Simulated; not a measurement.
Atomic calculation for Ds

System: the neutral darmstadtium atom in the configuration [Rn] 5f14 6d9 7s1 (high spin). It sits in a hard spherical wall of radius 2.5 bohr.
Method: scalar-relativistic Kohn-Sham, PBE, spin-polarised, spherical densities, point nucleus (the in-house radial solver).

**The input**
```
Z 110
configuration [Rn] 5f14 6d9 7s1 7p0 6f0 7d0
relativity scalar-relativistic
functional pbe,pbe
spin polarised
nucleus point
wall 2.5 bohr
c 137.035999084
```

Energies in input and log are in hartree, lengths in bohr.

Hardware: 1 CPU thread, shared host.

**Log**
```
1s      1   1.0000       -6768.96832549
2s      1   1.0000       -1364.69413560
2p      1   3.0000       -1030.48487226
3s      1   1.0000        -362.39187293
3p      1   3.0000        -273.18834880
3d      1   5.0000        -218.47260475
4s      1   1.0000        -101.19074452
4p      1   3.0000         -72.39294959
4d      1   5.0000         -51.56434817
4f      1   7.0000         -31.92665715
5s      1   1.0000         -24.55558919
5p      1   3.0000         -15.07312159
5d      1   5.0000          -7.58224915
5f      1   7.0000          -0.74880800
6s      1   1.0000          -3.16871207
6p      1   3.0000          -0.81083727
6d      1   5.0000           1.07311090
7s      1   1.0000           1.61173375
7p      1   0.0000           3.09665850
6f      1   0.0000           2.97326189
7d      1   0.0000           5.01051443
1s      2   1.0000       -6768.96583291
2s      2   1.0000       -1364.69109109
2p      2   3.0000       -1030.48207492
3s      2   1.0000        -362.38995282
3p      2   3.0000        -273.18645439
3d      2   5.0000        -218.47016714
4s      2   1.0000        -101.18753913
4p      2   3.0000         -72.38969257
4d      2   5.0000         -51.56064863
4f      2   7.0000         -31.92312769
5s      2   1.0000         -24.54923746
5p      2   3.0000         -15.06693413
5d      2   5.0000          -7.57513096
5f      2   7.0000          -0.73751283
6s      2   1.0000          -3.15047422
6p      2   3.0000          -0.77863720
6d      2   4.0000           1.12131690
7s      2   0.0000           1.67102749
7p      2   0.0000           3.14873590
6f      2   0.0000           3.03114947
7d      2   0.0000           5.05126870
Etot -44795.36039999803
Ekin 59372.624563728954
Encl -119681.1803349094
Eh 16176.901290561342
Exc -663.7059193789346
err 4.855280870385122e-09
it 14
```

**Orbitals**

| orbital | occupation | energy (eV) | ⟨r⟩ (bohr) | outer maximum (bohr) |
| --- | --- | --- | --- | --- |
| 1s up | 1 | −184193.0 | 0.01007 | 0.00547 |
| 1s down | 1 | −184192.9 | 0.01007 | 0.00547 |
| 2s up | 1 | −37135.2 | 0.04236 | 0.0353 |
| 2s down | 1 | −37135.1 | 0.04236 | 0.0353 |
| 2p up | 3 | −28040.9 | 0.04256 | 0.0326 |
| 2p down | 3 | −28040.8 | 0.04256 | 0.0326 |
| 3s up | 1 | −9861.2 | 0.1106 | 0.102 |
| 3s down | 1 | −9861.1 | 0.1106 | 0.102 |
| 3p up | 3 | −7433.8 | 0.1202 | 0.111 |
| 3p down | 3 | −7433.8 | 0.1202 | 0.111 |
| 3d up | 5 | −5944.9 | 0.1108 | 0.0915 |
| 3d down | 5 | −5944.9 | 0.1108 | 0.0915 |
| 4s up | 1 | −2753.5 | 0.2362 | 0.227 |
| 4s down | 1 | −2753.5 | 0.2362 | 0.227 |
| 4p up | 3 | −1969.9 | 0.2648 | 0.253 |
| 4p down | 3 | −1969.8 | 0.2648 | 0.253 |
| 4d up | 5 | −1403.1 | 0.2734 | 0.256 |
| 4d down | 5 | −1403.0 | 0.2734 | 0.256 |
| 4f up | 7 | −868.769 | 0.2602 | 0.216 |
| 4f down | 7 | −868.673 | 0.2602 | 0.216 |
| 5s up | 1 | −668.192 | 0.4684 | 0.453 |
| 5s down | 1 | −668.019 | 0.4684 | 0.453 |
| 5p up | 3 | −410.161 | 0.5425 | 0.519 |
| 5p down | 3 | −409.992 | 0.5425 | 0.519 |
| 5d up | 5 | −206.324 | 0.6155 | 0.572 |
| 5d down | 5 | −206.130 | 0.6154 | 0.572 |
| 6s up | 1 | −86.225 | 0.9854 | 0.913 |
| 6s down | 1 | −85.729 | 0.9836 | 0.913 |
| 6p up | 3 | −22.064 | 1.223 | 1.13 |
| 6p down | 3 | −21.188 | 1.218 | 1.13 |
| 5f up | 7 | −20.376 | 0.7647 | 0.642 |
| 5f down | 7 | −20.069 | 0.7631 | 0.642 |
| 6d up | 5 | 29.201 | 1.443 | 1.44 |
| 6d down | 4 | 30.513 | 1.438 | 1.43 |
| 7s up | 1 | 43.858 | 1.584 | 1.76 |
| 7s down | 0 | 45.471 | 1.584 | 1.76 |
| 6f up | 0 | 80.907 | 1.572 | 1.72 |
| 6f down | 0 | 82.482 | 1.571 | 1.72 |
| 7p up | 0 | 84.264 | 1.563 | 1.89 |
| 7p down | 0 | 85.681 | 1.567 | 1.89 |
| 7d up | 0 | 136.343 | 1.503 | 1.99 |
| 7d down | 0 | 137.452 | 1.507 | 1.99 |

**Slater integrals of the outer shells (hartree)**

```
 integral   value
F0(7s,7s)  0.5650
F0(7s,6d)  0.5870
G2(7s,6d)  0.2100
F0(7s,5f)  0.6899
G3(7s,5f)  0.0635
F0(7s,6p)  0.6200
G1(7s,6p)  0.1166
F0(7s,6f)  0.5669
```

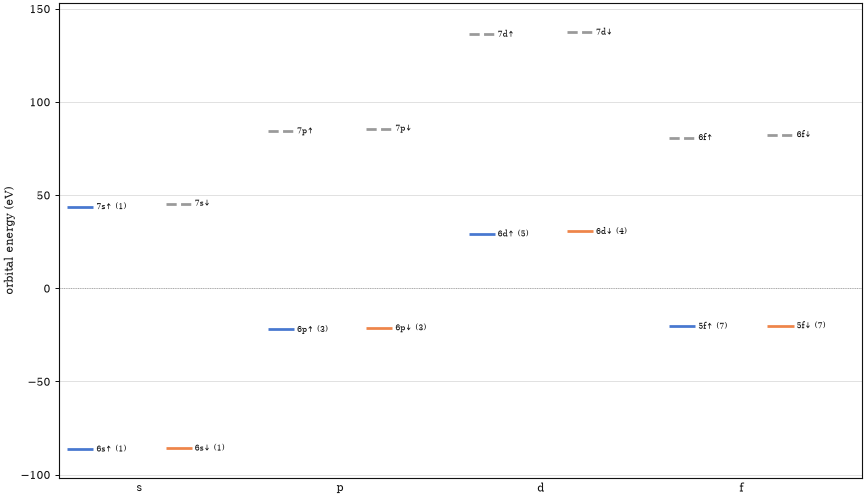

Fig. 1: The outer levels are drawn (occupations in brackets, up spins at the left of each column and down spins at the right, empty levels dashed). The highest occupied level is 7s up at 43.9 eV. The highest 5 occupied levels, from the top down, are 7s up (43.9 eV), 6d down (30.5 eV), 6d up (29.2 eV), 5f down (−20.1 eV), 5f up (−20.4 eV). The largest exchange splitting (down less up) among the shells drawn in both spins is that of 7s, 1.61 eV. The wall pushes the highest level above zero, where only the wall holds the electron in.

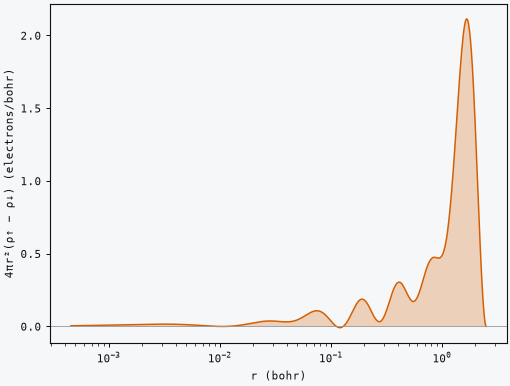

Fig. 2: The radial spin density. The curve integrates to 2 unpaired electrons, held by 6d (+1) and 7s (+1). Its largest value, 2.11 electrons/bohr, lies near r = 1.7 bohr. Regions of the opposite sign are negligible.

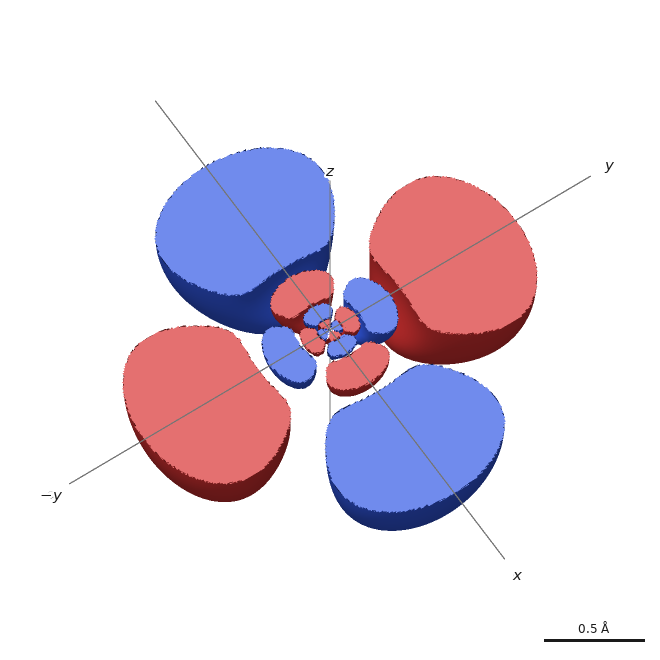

Fig. 3: The 6d(x²−y²) orbital of up spin. The radial function comes from the spherical calculation and is multiplied by a real spherical harmonic; the overall sign is chosen so that the largest lobe of P(r) is positive; at the scalar-relativistic level it is the large component. The surface of constant |ψ| that holds about 85 % of the electron is drawn, blue where ψ is positive and red where it is negative, with the half in front of the xy plane cut away and the cut face painted. It has two nodal planes at 45° to x and y and 3 radial nodes, at r = 0.121, 0.311 and 0.739 bohr. The outermost maximum of P² lies at 1.44 bohr, ⟨r⟩ = 1.44 bohr, 90 % of the charge lies within 1.95 bohr, and the eigenvalue is 29.2 eV, with 5 electrons in the shell for this spin.

**Key numbers**

| quantity | value |
| --- | --- |
| outcome | converged |
| total energy | −44795.3604 hartree |
| kinetic energy | 59372.6246 hartree |
| electron–nucleus energy | −119681.1803 hartree |
| Hartree energy | 16176.9013 hartree |
| exchange–correlation energy | −663.705919 hartree |
| radius at density 0.001 e/bohr³ | 2.45 bohr |
| pressure on the wall | 4990 GPa |
| SCF iterations | 14 |
| wall time | 0.79 s |
